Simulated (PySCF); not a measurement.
ClFSi (SMILES F[Si]Cl)

Input file:

```
{"job": {"kind": "nmr", "xc": "PBE0", "basis": "pcSseg-2"}, "charge": 0, "multiplicity": 1}
Si     0.216456     0.376268    -0.708466
F      1.263096     0.178708     0.523499
Cl    -1.440828    -0.661073     0.032068
```

Run with:

```sh
OMP_NUM_THREADS=1 python cluster_run.py task.json out
```

Geometry: PBE0-D3(BJ)/def2-SVP.

Level of theory: PBE0/pcSseg-2, SCF density, gas phase, non-relativistic (PySCF).

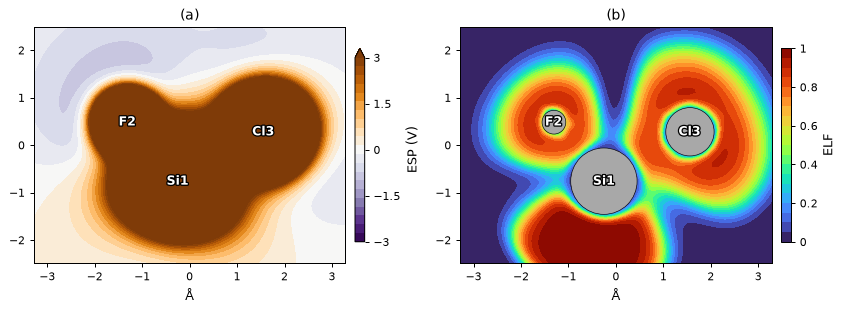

Figure 1. (a) molecular electrostatic potential; (b) electron localisation function on the molecular plane. Grey discs cover the atomic cores in the ELF map.

Question: Interpret the plot.

Answer: The plane passes through Si, F and Cl nuclei. Si–F (1.63 Å): the ELF peaks at about 0.85 in the valence shell of F, 0.5 Å from its nucleus, and is about 0.55 at the midpoint. Si–Cl (2.09 Å): the ELF peaks at about 0.85 between the atoms, as expected for a shared but strongly polarised pair. The ELF also peaks beside Si1, Cl3 and F2, away from the bonds: lone-pair regions. In this plane, outside the dense part of the molecule, the potential is most negative (−0.8 V) near F2.

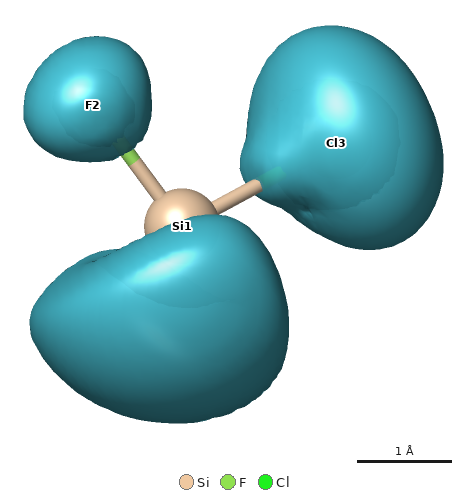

Figure 2. Isosurface of the electron localisation function at 0.8 (cyan), seen at a tilt. Core shells and regions of very low density are left out.

Question: What do the ELF domains correspond to?

Answer: The ELF exceeds this value in one region on Cl in which the atom's valence shell and bonds are merged, one lobe on Si, pointing away from the bonds (lone pairs) and one region wrapped around F (its lone pairs, merged into a ring or cap).

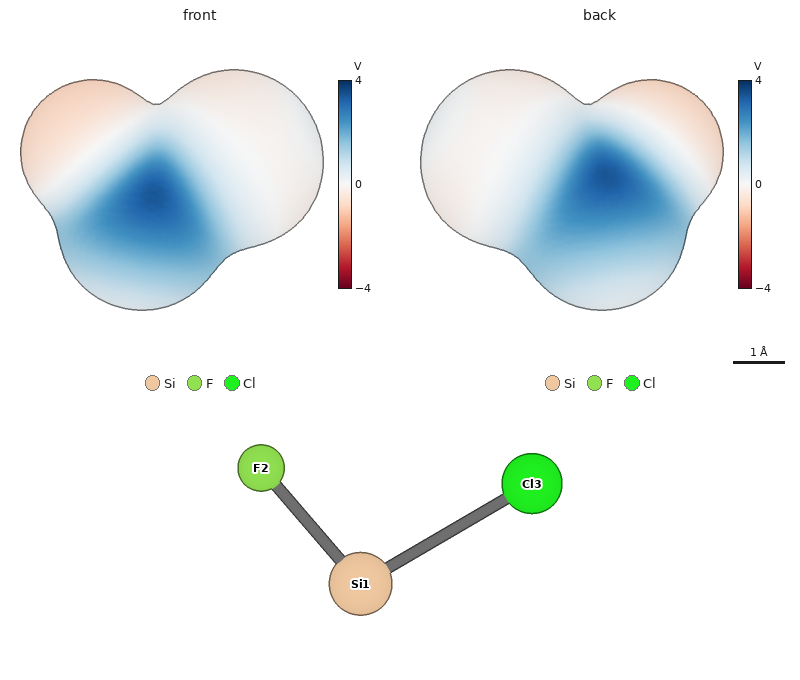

Figure 3. The molecular electrostatic potential painted on the density surface at 0.004 e/bohr³, seen from the front and from behind; the colour scale runs from red (negative) to blue (positive). The bare structure is drawn below in the same view.

Question: Which sites attract a positive test charge, and which a negative one?

Answer: A positive charge is drawn to the negative regions and a negative charge to the positive ones. The most negative region (about −0.8 V) lies over F2, the most positive (about +3.4 V) over Si1.

Timing: the PBE0/pcSseg-2 NMR shielding run behind this (3 atoms in its input) took 8.9 s on one thread of Arm Neoverse N1, with a peak memory of 0.41 GiB. The host was shared with other jobs, which can slow a run.
